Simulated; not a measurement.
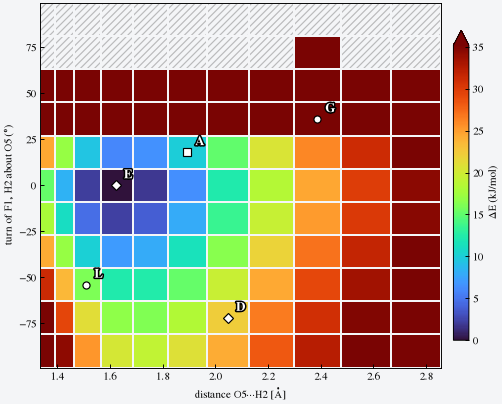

The pair FH···C₂H₆O. 
- The turn is about an axis along (−0.84, −0.53, −0.12) in the frame of the relaxed pair, normal to the line between the partners.
- The first coordinate is: distance O5···H2; the second: turn of F1, H2 about O5.
- The scan uses an 11 × 11 grid. At 21 points there is no value (left out of the scan, as a rule where atoms come close).
- Points are written as (first, second).
- Energies are in kJ/mol, from the lowest grid point.
- Level of theory: RKS B3LYP-D4/def2-SVPD.

Drawn: one coloured cell a grid point, one colour for all values above the top of the scale, hatched blanks where no value was computed, lettered points.

Q: Is D the lowest point of the computed grid?

A: No. D lies 22 kJ/mol above the lowest grid point, which is at (1.621 Å, 0°).

Q: Rank the lettered points by energy, lowest first.

A: E (0 kJ/mol), A (10 kJ/mol), L (16 kJ/mol), D (22 kJ/mol), G (46 kJ/mol).

The run behind this (11 atoms in its input) took 12 min on one thread of Arm Neoverse V1. The command was `dft run input.yaml --threads 1 --pin off --max-ram 2560MiB --backend cpu --events-out ev --progress --plain --runs-dir out`. The host was shared, and the program was a development build.
